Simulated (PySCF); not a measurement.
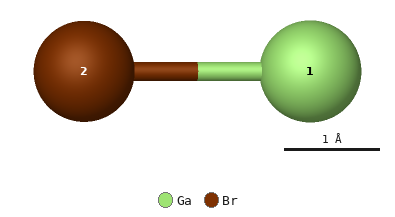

**Figure 1.** The structure as given in the input (ball-and-stick view, seen on its broad side; atoms are numbered from 1 in the order of the input). Sticks mark near contacts.

## Run report: GaBr (charge +1), single-point calculation

GaBr, charge +1, multiplicity 2, computed with RPA/STO-3G, UHF (PySCF 2.14.0).

The geometry is that of the parent species in another charge or spin state. The geometry comes from this level: GFN2-xTB.

## Input (job.py)
```python
from pyscf import gto, scf
from pyscf.gw.urpa import URPA

molecule = gto.Mole()
molecule.atom = 'input.xyz'
molecule.spin = 1
molecule.verbose = 3
molecule.charge = 1
molecule.basis = 'sto-3g'
molecule.max_memory = 1860
molecule.build()

hf = scf.UHF(molecule)
hf.conv_tol = 1e-10
hf.kernel()
if not hf.converged:
    hf = hf.newton().run(hf.mo_coeff, hf.mo_occ)

rpa = URPA(hf, frozen=18)
rpa.kernel()
e_exx = hf.e_tot
energy = e_exx + rpa.e_corr
print('Final energy', energy)
```

## File input.xyz
```
2

Ga     0.000000     0.000000     0.000000
Br     0.000000     0.000000     2.401950
```

Launched with:
```bash
OMP_NUM_THREADS=1 python job.py
```

## Output
```
WARN: HOMO -0.631396924038936 >= LUMO -0.631396924038936

converged SCF energy = -4445.30471909674  <S^2> = 0.79794144  2S+1 = 2.0473802
E(URPA) = -4448.34851151129  E_corr = -0.0396920492017458  E_hf = -4448.30881946209
Final energy -4445.344411145938
```

## Summary

```json
{"quantity": "outcome", "value": "converged"}
{"quantity": "total energy", "value": "−4445.344411 hartree"}
{"quantity": "SCF energy", "value": "−4445.304719 hartree"}
{"quantity": "correlation energy", "value": "−0.039692 hartree"}
{"quantity": "basis functions", "value": "36"}
{"quantity": "⟨S²⟩", "value": "0.798"}
{"quantity": "hardware", "value": "1 thread of Arm Neoverse V1, 24 GiB of memory available, shared host"}
{"quantity": "wall time", "value": "1.3 s"}
{"quantity": "peak memory", "value": "0.12 GiB"}
```

## Remarks

The record of the run, not the program, notes: dipole of an ion depends on the origin.
